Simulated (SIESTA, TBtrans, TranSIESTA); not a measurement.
# Green-function transport: Ag(111) with the stacking steps - - -, part 2 of 3

Which level of theory is enough for the transmission of Ag(111) with the stacking steps - - -? The current runs along the third cell vector; the first and last atoms are layers of the leads.

SIESTA 5.4.2, TranSIESTA 5.4.2 and TBtrans 5.4.2; PBE, numerical atomic orbitals (DZP), PseudoDojo norm-conserving files converted to PSML; other levels are named step by step (the session's first sound run).

So far. Step 2 (The electrode): SIESTA lists orbital radii in bohr. The longest on the lead's atoms, 6.90 bohr, is 3.65 Å, so two such orbitals overlap up to 7.30 Å; the nearest atoms of layers two apart are 9.73 Å apart. The projectors of the pseudopotentials let the Hamiltonian reach a little farther than the overlap. Step 3 (Self-consistent junction, 0 V, case PBE, DZP): The open region is not held to a fixed charge; it ends 0.0013 electron over neutrality, which is small.

## 4. Transmission at zero bias, case PBE, DZP

This step: PBE, numerical atomic orbitals (DZP), PseudoDojo norm-conserving files converted to PSML; open system by non-equilibrium Green functions (TBtrans 5.4.2).

With the Hamiltonian fixed, the transmission follows on an energy grid along the real axis; no further self-consistency is needed.

Input file TBT.fdf:

```
TS.Voltage 0 eV
%block TBT.k
  18 0 0 0.0
  0 18 0 0.0
  0 0 1 0.0
%endblock TBT.k
%block TBT.Contour.line
  from -1.02 eV to 1.02 eV
  delta 0.04 eV
  method mid-rule
%endblock TBT.Contour.line
TBT.T.Bulk true
TBT.DOS.Gf true
TBT.T.Eig 0
TBT.Elecs.Eta 0.0001 eV
%include DEV.fdf
```

Launch:

```sh
$ OMP_NUM_THREADS=1 mpirun -n 4 tbtrans TBT.fdf > dzp.tbt0.out
```

Output:

```text
[set-up: chosen lines alone; mixer, timer, moment and ruler lines and repeats of a warning are left out throughout]
                           *  WELCOME TO TBtrans  *
reinit: Reading from file TBT.fdf
reinit: System Label: DEV
tbt: Number of transport k-points = 164
tbt: Electronic temperature (reference)             =  300.0000 K
tbt: No applied bias
tbt:           >> Electrodes <<
tbt: >> Left
tbt:   Chemical shift                               =    0.000000 eV
tbt:   Electronic temperature                       =  300.000000 K
tbt:   Electrode self-energy imaginary Eta          =  0.1000E-03 eV
tbt: >> Right
tbt:   Chemical shift                               =    0.000000 eV
tbt:   Electronic temperature                       =  300.000000 K
tbt:   Electrode self-energy imaginary Eta          =  0.1000E-03 eV
ts:              >> TBtrans contour <<
 Left principal cell is perfect!
 Right principal cell is perfect!
Region (9): [A]-device
  [ 4 -- 12 ]
  [ 1 -- 3 ]
  [ 4 -- 6 ]
  [ 13 -- 15 ]
  [ 10 -- 12 ]
Region (5): [TRI] device region
tbt: [memory] sum of electrode and sparse: 4.947 MB
tbt: Estimated file size of DEV.TBT.nc: 9.199 MB
[...]
Currents (ensure entire Fermi function window):
Left -> Right, V [V] / I [A]:  0.00000     V /  0.00000     A
Left -> Right, V [V] / P [W]:  0.00000     V /  0.00000     W
```

The job ended after 51 s (4 MPI ranks of Arm Neoverse V1, shared host; peak memory 0.18 GiB).

This step gave:

- transmission at the Fermi level: 0.8023
- open channels of the lead: 0.8053
- conductance: 0.8073 G₀
- conductance per area: 8.39e14 S/m²

One spin. The transmission by energy, zero at the Fermi level:

```tsv
energy (eV)	transmission
-1.000	0.649
-0.920	0.655
-0.800	0.667
-0.720	0.669
-0.600	0.667
-0.520	0.701
-0.400	0.752
-0.320	0.777
-0.200	0.795
-0.120	0.813
-0.040	0.819
0.000	0.802
0.120	0.801
0.200	0.799
0.320	0.798
0.400	0.796
0.480	0.788
0.600	0.798
0.720	0.875
0.800	0.877
0.880	0.878
1.000	0.879
```

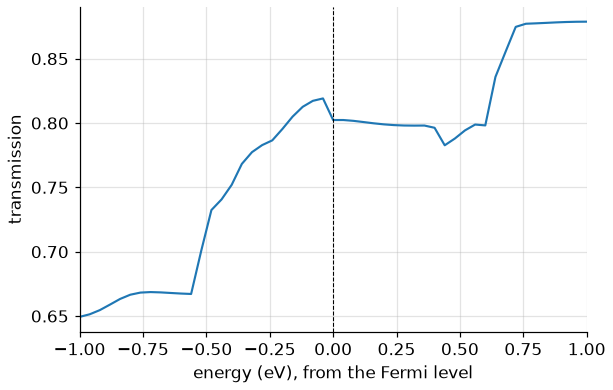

Transmission against energy.

At the mean Fermi level; k in fractions of b1, b2. Transmission by k, the first 40 of 164 rows:

```tsv
k1	k2	weight	t
-0.4444	2.16e-17	0.006173	0.9869
-0.3889	2.33e-17	0.006173	0.9999
-0.3333	1.79e-17	0.006173	0.9998
-0.2778	2.32e-17	0.006173	0.9998
-0.2222	1.08e-17	0.006173	0.9999
-0.1667	8.97e-18	0.006173	0.9999
-0.1111	5.39e-18	0.006173	0.9999
-0.05556	2.70e-18	0.006173	2.42e-6
0	0	0.003086	1.27e-9
0.5	-1.28e-17	0.003086	0.8392
-0.4444	0.05556	0.006173	0.977
-0.3889	0.05556	0.006173	0.9999
-0.3333	0.05556	0.006173	0.9999
-0.2778	0.05556	0.006173	0.9997
-0.2222	0.05556	0.006173	0.9998
-0.1667	0.05556	0.006173	0.9999
-0.1111	0.05556	0.006173	0.9999
-0.05556	0.05556	0.006173	0.9996
0	0.05556	0.006173	2.42e-6
0.05556	0.05556	0.006173	2.42e-6
0.1111	0.05556	0.006173	0.9996
0.1667	0.05556	0.006173	0.9999
0.2222	0.05556	0.006173	0.9999
0.2778	0.05556	0.006173	0.9998
0.3333	0.05556	0.006173	0.9997
0.3889	0.05556	0.006173	0.9999
0.4444	0.05556	0.006173	0.9999
0.5	0.05556	0.006173	0.977
-0.4444	0.1111	0.006173	3.88e-14
-0.3889	0.1111	0.006173	0.9884
-0.3333	0.1111	0.006173	0.9999
-0.2778	0.1111	0.006173	0.9995
-0.2222	0.1111	0.006173	0.9994
-0.1667	0.1111	0.006173	0.9998
-0.1111	0.1111	0.006173	0.9999
-0.05556	0.1111	0.006173	0.9999
0	0.1111	0.006173	0.9999
0.05556	0.1111	0.006173	0.9996
0.1111	0.1111	0.006173	0.9999
0.1667	0.1111	0.006173	0.9999
```

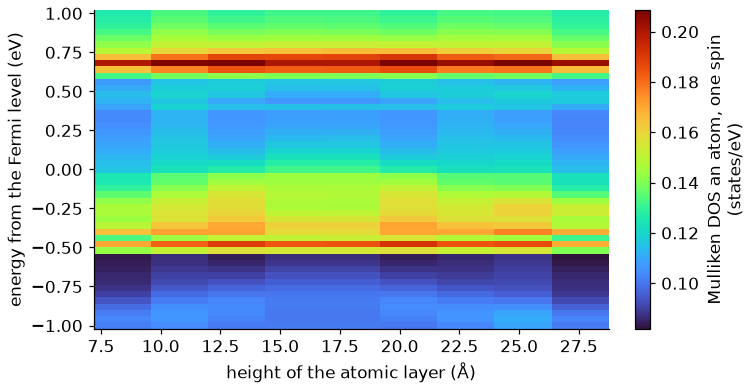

Mulliken DOS an atom, one spin over height of the atomic layer and energy from the Fermi level.

One spin. Open channels of the lead against energy, zero at the Fermi level:

```tsv
energy (eV)	open channels of the lead
-1.000	0.670
-0.880	0.670
-0.760	0.670
-0.640	0.670
-0.520	0.707
-0.400	0.781
-0.280	0.818
-0.160	0.824
-0.040	0.824
0.000	0.805
0.040	0.805
0.160	0.805
0.280	0.805
0.400	0.805
0.520	0.805
0.640	0.842
0.760	0.879
0.880	0.879
1.000	0.879
```

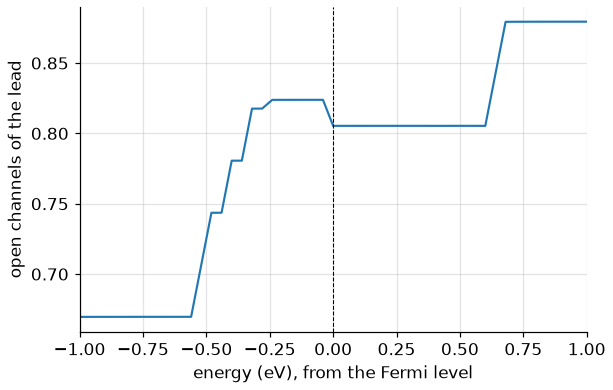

Open channels of the lead against energy.

The density of states, device has structure finer than the step of the table below, so its rows give means over 0.2 eV, whole bins alone (the curve runs from -1 to 1 eV). Peaks (eV: height): -0.48: 1.64, -0.40: 1.51, 0.68: 1.85.

One spin; device region. Density of states, device against energy, zero at the Fermi level; means over each step:

```tsv
energy (eV)	density of states, device (states/eV)
-0.8	0.871
-0.6	0.916
-0.4	1.45
-0.2	1.34
0.0	1.14
0.2	1.00
0.4	1.00
0.6	1.34
0.8	1.40
```

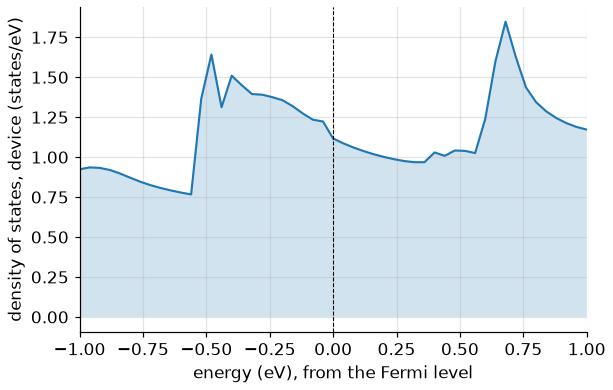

Density of states, device against energy.

The conductance is 0.807 G0. By hand: With G0 = 2e²/h = 77.48 µS, G = 0.807 × 77.48 µS = 62.5 µS, a resistance of 16.0 kΩ a cell. Per area that is a resistance of 0.00119 Ω µm².

## 5. Self-consistent junction, 0 V, case basis SZP

This step: PBE, numerical atomic orbitals (SZP), PseudoDojo norm-conserving files converted to PSML; open system by non-equilibrium Green functions (TranSIESTA 5.4.2).

Changed here: basis SZP. A smaller basis is cheaper as a rule and a larger one more complete; the conductance shows what that is worth. The electrode was run again at this level first.

Input file DEV.fdf:

```
SystemLabel DEV
NumberOfAtoms 15
NumberOfSpecies 1
%block ChemicalSpeciesLabel
  1 47 Ag
%endblock ChemicalSpeciesLabel
LatticeConstant 1.0 Ang
%block LatticeVectors
  2.934493 0.000000 0.000000
  1.467247 2.541346 0.000000
  0.000000 0.000000 35.940054
%endblock LatticeVectors
AtomicCoordinatesFormat Ang
%block AtomicCoordinatesAndAtomicSpecies
  0.000000 0.000000 1.198002 1
  1.467247 0.847115 3.594005 1
  2.934493 1.694230 5.990009 1
  0.000000 0.000000 8.386013 1
  1.467247 0.847115 10.782016 1
  2.934493 1.694230 13.178020 1
  1.467247 0.847115 15.574024 1
  0.000000 0.000000 17.970027 1
  2.934493 1.694230 20.366031 1
  0.000000 0.000000 22.762034 1
  1.467247 0.847115 25.158038 1
  2.934493 1.694230 27.554042 1
  0.000000 0.000000 29.950045 1
  1.467247 0.847115 32.346049 1
  2.934493 1.694230 34.742052 1
%endblock AtomicCoordinatesAndAtomicSpecies
XC.Functional GGA
XC.Authors PBE
PAO.BasisSize SZP
PAO.EnergyShift 0.01 Ry
PAO.SplitNorm 0.15
Mesh.Cutoff 300 Ry
ElectronicTemperature 300 K
Spin non-polarized
MaxSCFIterations 200
SCF.MustConverge true
SCF.DM.Tolerance 0.002
SCF.H.Tolerance 0.03 eV
TS.SCF.DM.Tolerance 0.0001
TS.SCF.H.Tolerance 2.205e-04 Ry
SCF.Mixer.Method Pulay
SCF.Mixer.Weight 0.05
SCF.Mixer.History 10
WriteMullikenPop 1
%block kgrid.MonkhorstPack
  10 0 0 0.0
  0 10 0 0.0
  0 0 2 0.0
%endblock kgrid.MonkhorstPack
%block TS.Elecs
  Left
  Right
%endblock TS.Elecs
%block TS.Elec.Left
  HS ELEC.TSHS
  DM-init bulk
  chemical-potential Left
  semi-inf-direction -A3
  electrode-position 1
  bulk true
  Eta 0.0001 eV
  Out-of-core true
  tbt.Out-of-core false
%endblock TS.Elec.Left
%block TS.Elec.Right
  HS ELEC.TSHS
  DM-init bulk
  chemical-potential Right
  semi-inf-direction +A3
  electrode-position end -1
  bulk true
  Eta 0.0001 eV
  Out-of-core true
  tbt.Out-of-core false
%endblock TS.Elec.Right
%block TS.ChemPots
  Left
  Right
%endblock TS.ChemPots
%block TS.ChemPot.Left
  mu V/2
  contour.eq
    begin
      C-Left
      T-Left
    end
%endblock TS.ChemPot.Left
%block TS.Contour.C-Left
  part circle
  from -110.0 eV + V/2 to -10 kT + V/2
  points 40
  method g-legendre
%endblock TS.Contour.C-Left
%block TS.Contour.T-Left
  part tail
  from prev to inf
  points 10
  method g-fermi
%endblock TS.Contour.T-Left
%block TS.ChemPot.Right
  mu -V/2
  contour.eq
    begin
      C-Right
      T-Right
    end
%endblock TS.ChemPot.Right
%block TS.Contour.C-Right
  part circle
  from -110.0 eV - V/2 to -10 kT - V/2
  points 40
  method g-legendre
%endblock TS.Contour.C-Right
%block TS.Contour.T-Right
  part tail
  from prev to inf
  points 10
  method g-fermi
%endblock TS.Contour.T-Right
TS.Elecs.Neglect.Principal true
TS.Contours.Eq.Pole 2.5 eV
%block TS.Contours.nEq
  neq
%endblock TS.Contours.nEq
%block TS.Contour.nEq.neq
  part line
  from -|V|/2 - 5 kT to |V|/2 + 5 kT
  delta 0.02 eV
  method mid-rule
%endblock TS.Contour.nEq.neq
Diag.ParallelOverK true
SaveElectrostaticPotential true
DM.UseSaveDM true
SolutionMethod transiesta
TS.Voltage 0 eV
TS.SCF.dQ.Converge false
TS.Contours.nEq.Eta 0.005 eV
```

Launch:

```sh
$ OMP_NUM_THREADS=1 mpirun -n 4 siesta DEV.fdf > szp.scf0.out
```

Output:

```text
[...]
initatomlists: Number of atoms, orbitals, and projectors:     15   195   270
siesta: k-grid: Number of k-points = 116
ts: Voltage                                         =    0.0000 Volts
Attempting to read DM, EDM from TSDE file... Failed...
Attempting to read DM from file... Failed...
InitMesh: MESH = 30 x 30 x 384 = 345600
[...]
iscf     Eharris(eV)        E_KS(eV)     FreeEng(eV)     dDmax    Ef(eV) dHmax(eV)
[...]
ts-scf:   10   -71553.832175   -71553.825098   -71553.825098  0.000057 -3.305179  0.033175
[...]
ts-scf:   12   -71553.829723   -71553.818940   -71553.818940  0.000043 -3.305179  0.026504
ts-q:   170.606    56.605     0.395    56.605     0.395  0.749E-03
ts-scf:   13   -71553.824422   -71553.821345   -71553.821345  0.000012 -3.305179  0.000940
[...]
SCF Convergence by DM+H criterion
max |DM_out - DM_in|         :     0.0000120469
max |H_out - H_in|      (eV) :     0.0009400513
     Q(TS) - Q(dev)          :     0.0007494711
SCF cycle converged after 13 iterations
Total charge                  [Q]  :    285.00075
Excess charge                [dQ]  :  7.49471E-04
siesta:         Total =  -63253.118164
siesta:         Fermi =      -3.305179
Job completed
```

Wall time 59 s (4 MPI ranks); peak memory 0.81 GiB.

The open region is not held to a fixed charge; it ends 7.5e-4 electron over neutrality, which is small.

## 6. Transmission at zero bias, case basis SZP

This step: PBE, numerical atomic orbitals (SZP), PseudoDojo norm-conserving files converted to PSML; open system by non-equilibrium Green functions (TBtrans 5.4.2).

TBT.fdf is that of step 4.

Launch:

```sh
$ OMP_NUM_THREADS=1 mpirun -n 4 tbtrans TBT.fdf > szp.tbt0.out
```

Output:

```text
[set-up: chosen lines alone; mixer, timer, moment and ruler lines and repeats of a warning are left out throughout]
                           *  WELCOME TO TBtrans  *
reinit: Reading from file TBT.fdf
reinit: System Label: DEV
tbt: Number of transport k-points = 164
tbt: Electronic temperature (reference)             =  300.0000 K
tbt: No applied bias
tbt:           >> Electrodes <<
tbt: >> Left
tbt:   Chemical shift                               =    0.000000 eV
tbt:   Electronic temperature                       =  300.000000 K
[...]
tbt:   Electronic temperature                       =  300.000000 K
tbt:   Electrode self-energy imaginary Eta          =  0.1000E-03 eV
ts:              >> TBtrans contour <<
 Left principal cell is perfect!
 Right principal cell is perfect!
Region (9): [A]-device
  [ 4 -- 12 ]
  [ 1 -- 3 ]
  [ 4 -- 6 ]
  [ 13 -- 15 ]
  [ 10 -- 12 ]
Region (5): [TRI] device region
tbt: [memory] sum of electrode and sparse: 3.039 MB
tbt: Estimated file size of DEV.TBT.nc: 6.327 MB
[...]
Currents (ensure entire Fermi function window):
Left -> Right, V [V] / I [A]:  0.00000     V /  0.00000     A
Left -> Right, V [V] / P [W]:  0.00000     V /  0.00000     W
```

Wall time 21 s (4 MPI ranks); peak memory 0.18 GiB.

One spin. The transmission by energy, zero at the Fermi level:

```tsv
energy (eV)	transmission
-1.000	0.649
-0.920	0.653
-0.800	0.667
-0.720	0.669
-0.600	0.668
-0.520	0.717
-0.400	0.754
-0.320	0.778
-0.200	0.789
-0.120	0.809
0.000	0.820
0.120	0.802
0.200	0.801
0.320	0.800
0.400	0.800
0.480	0.786
0.600	0.820
0.720	0.877
0.800	0.878
0.880	0.879
1.000	0.879
```

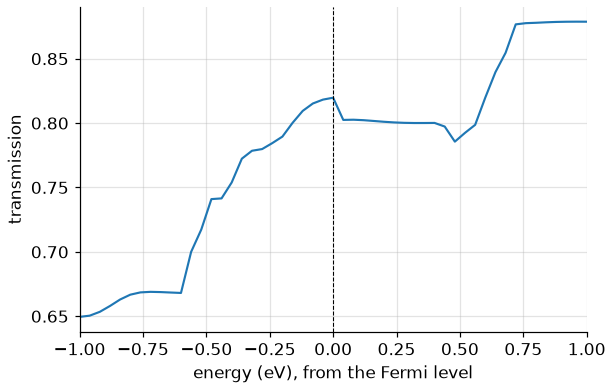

Transmission, plotted against energy.

The conductance is 0.813 G0, 0.72 % over that of the case PBE, DZP. Per area that is a resistance of 0.00118 Ω µm².

## 7. The junction at zero bias, case energy shift 0.02 Ry

This step: PBE, numerical atomic orbitals (DZP), PseudoDojo norm-conserving files converted to PSML; open system by non-equilibrium Green functions (TranSIESTA 5.4.2).

Changed here: energy shift 0.02 Ry. The energy shift sets how far the orbitals reach: a smaller one gives longer tails, which matter for tunnelling. The electrode was run again at this level first.

Changes to DEV.fdf since step 5:

```diff
@@ -32,4 +32,4 @@
 XC.Authors PBE
-PAO.BasisSize SZP
-PAO.EnergyShift 0.01 Ry
+PAO.BasisSize DZP
+PAO.EnergyShift 0.02 Ry
 PAO.SplitNorm 0.15
```

Launch:

```sh
$ OMP_NUM_THREADS=1 mpirun -n 4 siesta DEV.fdf > short.scf0.out
```

Output:

```text
[...]
initatomlists: Number of atoms, orbitals, and projectors:     15   285   270
siesta: k-grid: Number of k-points = 116
ts: Voltage                                         =    0.0000 Volts
Attempting to read DM, EDM from TSDE file... Failed...
Attempting to read DM from file... Failed...
InitMesh: MESH = 30 x 30 x 384 = 345600
[...]
iscf     Eharris(eV)        E_KS(eV)     FreeEng(eV)     dDmax    Ef(eV) dHmax(eV)
[...]
ts-scf:   10   -71574.135770   -71574.140126   -71574.140126  0.000188 -2.599894  0.012362
[...]
ts-scf:   12   -71574.145458   -71574.143834   -71574.143834  0.000019 -2.599894  0.040731
ts-q:   170.717    56.715     0.285    56.715     0.285  0.190E-02
ts-scf:   13   -71574.133478   -71574.139512   -71574.139512  0.000063 -2.599894  0.001447
[...]
SCF Convergence by DM+H criterion
max |DM_out - DM_in|         :     0.0000633233
max |H_out - H_in|      (eV) :     0.0014468946
     Q(TS) - Q(dev)          :     0.0018964108
SCF cycle converged after 13 iterations
Total charge                  [Q]  :    285.00190
Excess charge                [dQ]  :  1.89641E-03
siesta:         Total =  -63240.744459
siesta:         Fermi =      -2.599894
Job completed
```

Elapsed: 1.8 min, on 4 MPI ranks; peak memory 0.82 GiB.

The open region is not held to a fixed charge; it ends 0.0019 electron over neutrality, which is small.

## 8. T(E) at 0 V, case energy shift 0.02 Ry

This step: PBE, numerical atomic orbitals (DZP), PseudoDojo norm-conserving files converted to PSML; open system by non-equilibrium Green functions (TBtrans 5.4.2).

TBT.fdf is that of step 6.

Launch:

```sh
$ OMP_NUM_THREADS=1 mpirun -n 4 tbtrans TBT.fdf > short.tbt0.out
```

Output:

```text
[set-up: chosen lines alone; mixer, timer, moment and ruler lines and repeats of a warning are left out throughout]
                           *  WELCOME TO TBtrans  *
reinit: Reading from file TBT.fdf
reinit: System Label: DEV
tbt: Number of transport k-points = 164
tbt: Electronic temperature (reference)             =  300.0000 K
tbt: No applied bias
tbt:           >> Electrodes <<
tbt: >> Left
tbt:   Chemical shift                               =    0.000000 eV
tbt:   Electronic temperature                       =  300.000000 K
[...]
tbt:   Electronic temperature                       =  300.000000 K
tbt:   Electrode self-energy imaginary Eta          =  0.1000E-03 eV
ts:              >> TBtrans contour <<
 Left principal cell is perfect!
 Right principal cell is perfect!
Region (9): [A]-device
  [ 4 -- 12 ]
  [ 1 -- 3 ]
  [ 4 -- 5 ]
  [ 13 -- 15 ]
  [ 11 -- 12 ]
Region (6): [TRI] device region
tbt: [memory] sum of electrode and sparse: 3.974 MB
tbt: Estimated file size of DEV.TBT.nc: 9.199 MB
[...]
Currents (ensure entire Fermi function window):
Left -> Right, V [V] / I [A]:  0.00000     V /  0.00000     A
Left -> Right, V [V] / P [W]:  0.00000     V /  0.00000     W
```

Run time: 50 s. Hardware: 4 MPI ranks; peak memory 0.19 GiB.

One spin. Transmission against energy, zero at the Fermi level:

```tsv
energy (eV)	transmission
-1.000	0.649
-0.800	0.666
-0.600	0.667
-0.400	0.750
-0.200	0.799
-0.080	0.818
0.000	0.802
0.200	0.796
0.400	0.778
0.600	0.801
0.800	0.876
1.000	0.878
```

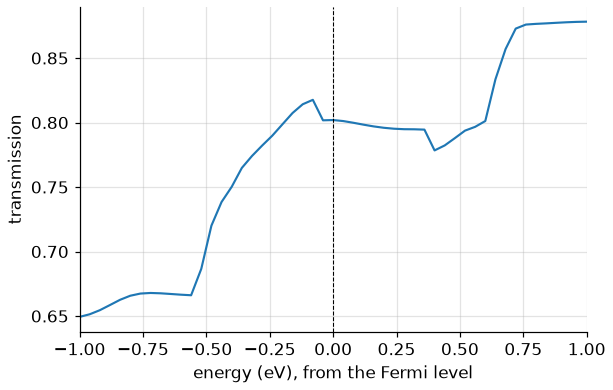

Transmission, plotted against energy.

The conductance is 0.803 G0, 0.55 % under that of the case PBE, DZP. Per area that is a resistance of 0.00120 Ω µm².

## 9. The junction at zero bias, case basis TZP, energy shift 0.002 Ry

This step: PBE, numerical atomic orbitals (TZP), PseudoDojo norm-conserving files converted to PSML; open system by non-equilibrium Green functions (TranSIESTA 5.4.2).

Changed here: basis TZP, energy shift 0.002 Ry. A smaller basis is cheaper as a rule and a larger one more complete; the conductance shows what that is worth. The electrode was run again at this level first.

Changes to DEV.fdf since step 7:

```diff
@@ -32,4 +32,4 @@
 XC.Authors PBE
-PAO.BasisSize DZP
-PAO.EnergyShift 0.02 Ry
+PAO.BasisSize TZP
+PAO.EnergyShift 0.002 Ry
 PAO.SplitNorm 0.15
@@ -93,3 +93,3 @@
   part circle
-  from -110.0 eV + V/2 to -10 kT + V/2
+  from -120.0 eV + V/2 to -10 kT + V/2
   points 40
@@ -113,3 +113,3 @@
   part circle
-  from -110.0 eV - V/2 to -10 kT - V/2
+  from -120.0 eV - V/2 to -10 kT - V/2
   points 40
```

Launch:

```sh
$ OMP_NUM_THREADS=1 mpirun -n 4 siesta DEV.fdf > long.scf0.out
```

Output:

```text
[...]
initatomlists: Number of atoms, orbitals, and projectors:     15   375   270
siesta: k-grid: Number of k-points = 116
ts: Voltage                                         =    0.0000 Volts
Attempting to read DM, EDM from TSDE file... Failed...
Attempting to read DM from file... Failed...
InitMesh: MESH = 30 x 30 x 384 = 345600
[...]
iscf     Eharris(eV)        E_KS(eV)     FreeEng(eV)     dDmax    Ef(eV) dHmax(eV)
[...]
ts-scf:   48   -71594.303777   -71594.303232   -71594.303232  0.000152 -4.158239  0.000982
[...]
ts-scf:   50   -71594.303321   -71594.303507   -71594.303507  0.000286 -4.158239  0.000613
ts-q:   170.485    56.486     0.515    56.486     0.516  0.215E-02
ts-scf:   51   -71594.303662   -71594.303578   -71594.303578  0.000080 -4.158239  0.000174
[...]
SCF Convergence by DM+H criterion
max |DM_out - DM_in|         :     0.0000801639
max |H_out - H_in|      (eV) :     0.0001744450
     Q(TS) - Q(dev)          :     0.0021512314
SCF cycle converged after 51 iterations
Total charge                  [Q]  :    285.00215
Excess charge                [dQ]  :  2.15123E-03
siesta:         Total =  -63270.113769
siesta:         Fermi =      -4.158239
Job completed
```

The job ended after 14 min (4 MPI ranks; peak memory 1.2 GiB).

The open region is not held to a fixed charge; it ends 0.0022 electron over neutrality, which is small.

## 10. Transmission at zero bias, case basis TZP, energy shift 0.002 Ry

This step: PBE, numerical atomic orbitals (TZP), PseudoDojo norm-conserving files converted to PSML; open system by non-equilibrium Green functions (TBtrans 5.4.2).

TBT.fdf is that of step 8.

Launch:

```sh
$ OMP_NUM_THREADS=1 mpirun -n 4 tbtrans TBT.fdf > long.tbt0.out
```

Output:

```text
[set-up: chosen lines alone; mixer, timer, moment and ruler lines and repeats of a warning are left out throughout]
                           *  WELCOME TO TBtrans  *
reinit: Reading from file TBT.fdf
reinit: System Label: DEV
tbt: Number of transport k-points = 164
tbt: Electronic temperature (reference)             =  300.0000 K
tbt: No applied bias
tbt:           >> Electrodes <<
tbt: >> Left
tbt:   Chemical shift                               =    0.000000 eV
tbt:   Electronic temperature                       =  300.000000 K
[...]
Overlap          :  S(59,12234)|@R=2 =   0.00
 Right principal cell is extending out with 96 elements:
    Atom 1 connects with atom 3
    Orbital 9 connects with orbital 59
    Hamiltonian value: |H(9,18884)|@R=-2 =  0.587E-10 eV
    Overlap          :  S(9,18884)|@R=-2 =   0.00
Region (9): [A]-device
  [ 4 -- 12 ]
  [ 1 -- 3 ]
  [ 4 -- 7 ]
  [ 13 -- 15 ]
  [ 9 -- 12 ]
Region (3): [TRI] device region
tbt: [memory] sum of electrode and sparse: 10.585 MB
tbt: Estimated file size of DEV.TBT.nc: 12.072 MB
[...]
Currents (ensure entire Fermi function window):
Left -> Right, V [V] / I [A]:  0.00000     V /  0.00000     A
Left -> Right, V [V] / P [W]:  0.00000     V /  0.00000     W
```

Wall time 1.9 min (4 MPI ranks); peak memory 0.26 GiB.

One spin. Transmission against energy, zero at the Fermi level:

```tsv
energy (eV)	transmission
-1.000	0.649
-0.920	0.653
-0.800	0.666
-0.720	0.669
-0.600	0.668
-0.520	0.710
-0.400	0.752
-0.320	0.778
-0.200	0.790
-0.120	0.809
0.000	0.820
0.120	0.802
0.200	0.801
0.320	0.800
0.400	0.801
0.480	0.786
0.600	0.854
0.720	0.878
0.800	0.878
0.880	0.879
1.000	0.879
```

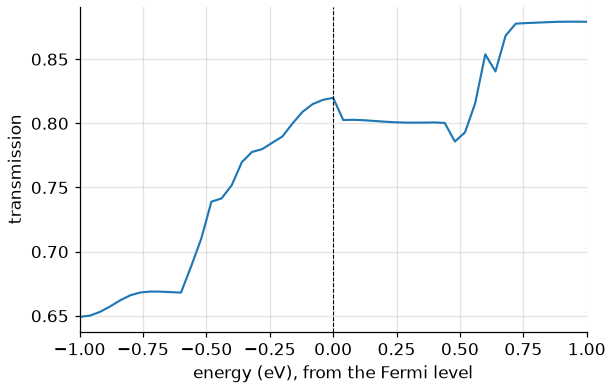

Transmission against energy.

The conductance is 0.813 G0, 0.74 % over that of the case PBE, DZP. Per area that is a resistance of 0.00118 Ω µm².

(Continued in part 3 of 3.)

[Logs are printed without paths, hosts, clocks, repeated set-up lines and the standing remarks that a program may print on its own settings, such as how far it seeks lower states.]

[Hosts, paths, dates, database ids (printed as entryN), source tags and the programs' standing remarks are cut or masked in the printed files.]

[The hand estimate by Mott's formula is printed only where it lies within 25 % of the full integral.]
